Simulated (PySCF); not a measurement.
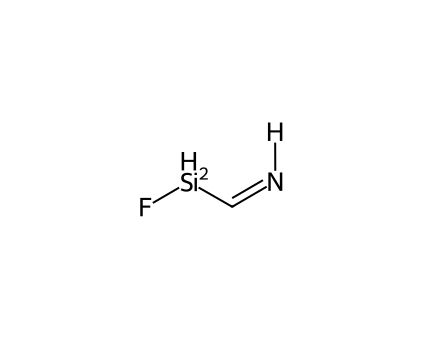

Source: calculation with PySCF.

Transcribe the drawing into SMILES.

Answer. [H]/N=C\[SiH2]F

Give the formula, hydrogens included.

Answer. CH4FNSi.

An optimisation with PBE0-D3(BJ)/def2-SVP gave a structure of which point group?

Answer. Cs. Other conformers may differ.

Timing: the PBE0-D3(BJ)/def2-SVP geometry optimisation behind this (8 atoms in its input) took 9.8 s on one thread (processor not recorded).
